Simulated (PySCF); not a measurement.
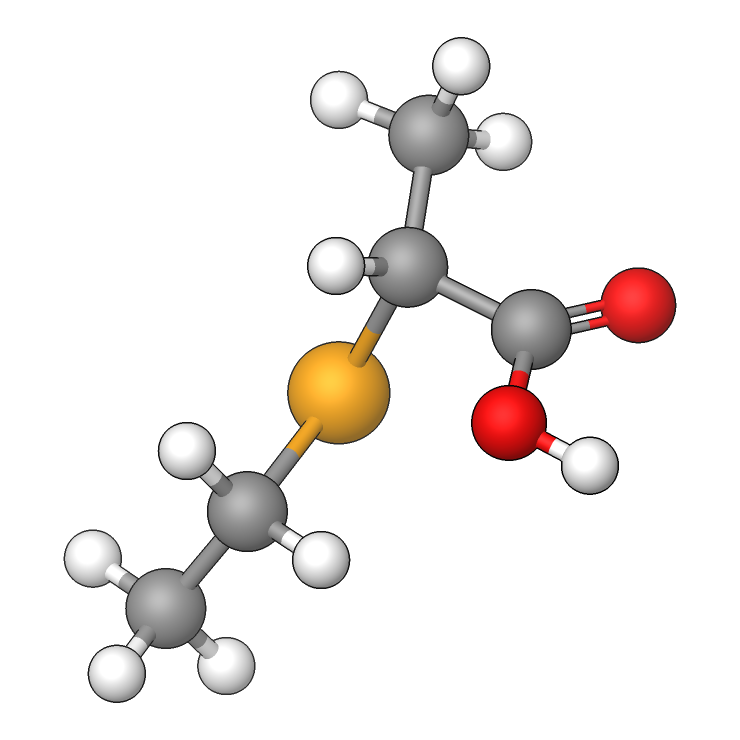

The picture shows a molecular structure as a ball-and-stick model. Multiple sticks mark multiple bonds (one Kekulé form). Colours: carbon grey, selenium orange, oxygen red, hydrogen white.

The computed structure is the end point of a GFN2-xTB optimisation. No frequency run is at hand to confirm it as a minimum.

Identify the structure.

Formula C5H10O2Se. SMILES: `CC[Se][C@H](C)C(=O)O`. It has no ring. Among its groups: carboxylic acid. The point group is C1. Coordination: 4 C tetrahedral; 1 Se bent; 1 C trigonal planar; 1 O bent.

The parts below concern this one geometry. Atoms keep their numbers from picture to picture.

**NMR shielding**

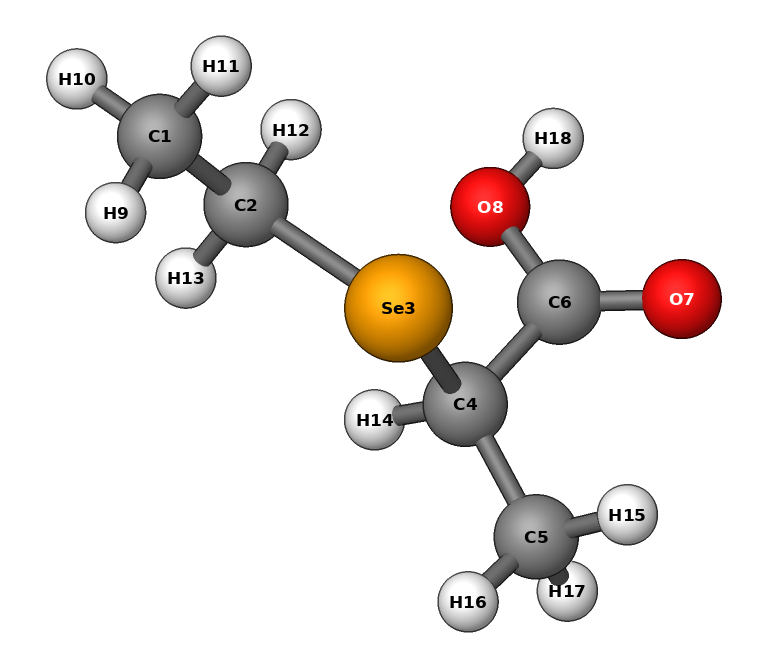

No frequency run is at hand to confirm it as a minimum. Method: GIAO PBE0/pcSseg-1 NMR shielding, non-relativistic, gas phase (PySCF 2.14.0). Principal shieldings σ11 ≤ σ22 ≤ σ33, span Ω = σ33 − σ11, skew κ = 3(σiso − σ22)/Ω.

Which O atom has the most anisotropic shielding?

Answer. O7, with a span of 581 ppm.

Give the shielding tensors of the O atoms.

| atom | σ11 | σ22 | σ33 | σiso | Ω | κ |
| --- | --- | --- | --- | --- | --- | --- |
| O7 | −292.2 | −215.4 | 289.3 | −72.8 | 581.4 | 0.74 |
| O8 | 4.3 | 138.2 | 251.5 | 131.3 | 247.2 | −0.08 |

Shieldings and span in ppm.

**Bond orders**

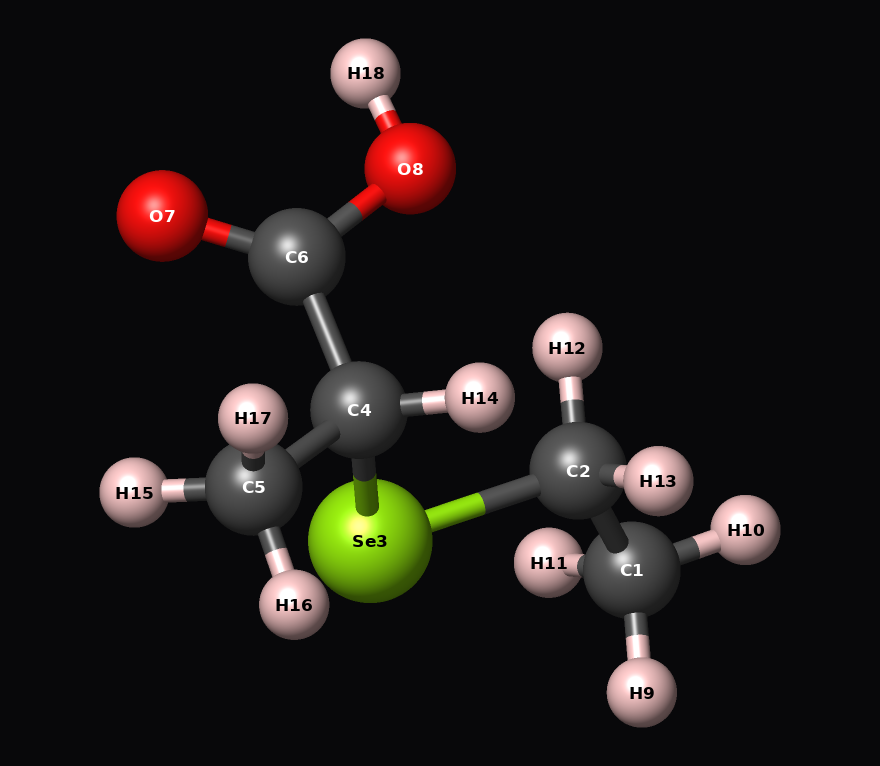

Every bond is drawn as one stick. No frequency run is at hand to confirm it as a minimum. Computed with PBE0/pcSseg-1 (PySCF 2.14.0).

List the Mayer bond orders of C1–C2, C2–Se3, Se3–C4, C4–C5, C4–C6, C6–O7, C6–O8 (bonds between heavy atoms, one of each equivalent set).

| bond | Mayer order | length (Å) |
| --- | --- | --- |
| C1–C2 | 1.05 | 1.516 |
| C2–Se3 | 1.00 | 1.981 |
| Se3–C4 | 0.99 | 2.005 |
| C4–C5 | 1.02 | 1.515 |
| C4–C6 | 0.87 | 1.497 |
| C6–O7 | 1.98 | 1.201 |
| C6–O8 | 1.11 | 1.347 |

**Quadrupole coupling**

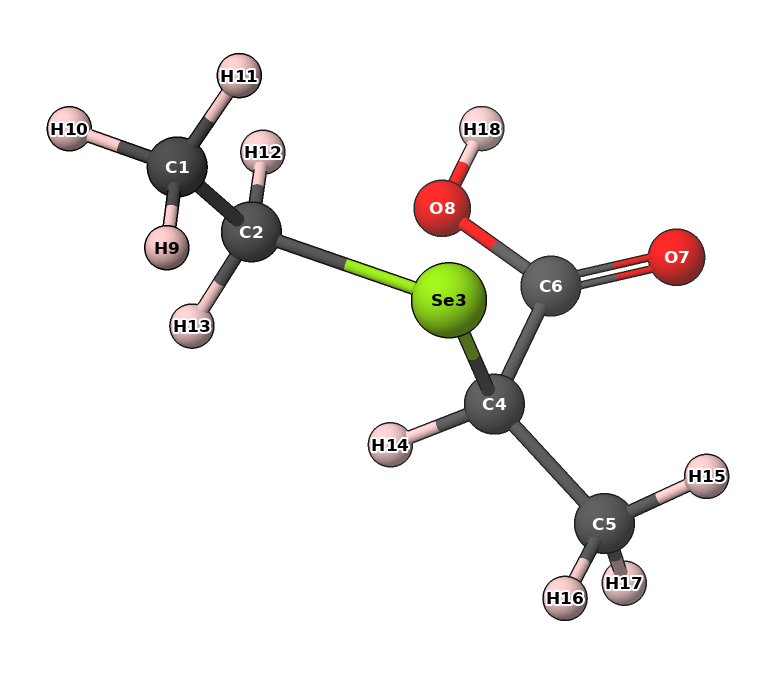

No frequency run is at hand to confirm it as a minimum. Electric field gradients from the ground-state density, PBE0/pcSseg-1 (PySCF 2.14.0), non-relativistic apart from any core potentials.

Give the largest field-gradient component, the quadrupole coupling constant and the asymmetry for 17O at O7 (Q = −25.6 mb), 17O at O8 (Q = −25.6 mb), 2H at H9 (Q = 2.86 mb), 2H at H10 (Q = 2.86 mb), 2H at H11 (Q = 2.86 mb), 2H at H12 (Q = 2.86 mb).

```tsv
atom	V_zz (a.u.)	e²qQ/h (MHz)	η
O7	−1.554	9.34	0.14
O8	1.642	−9.88	0.51
H9	0.310	0.209	0.02
H10	0.314	0.211	0.02
H11	0.311	0.209	0.02
H12	0.301	0.202	0.01
```

The geometry is semi-empirical. Around Se such bond lengths and angles can be off by a tenth of an ångström or more and by several degrees, and values that hang on the shape move with them.

Run time: the PBE0/pcSseg-1 NMR shielding run behind this (18 atoms in its input) took 39 s (wall time) on one thread (processor not recorded).
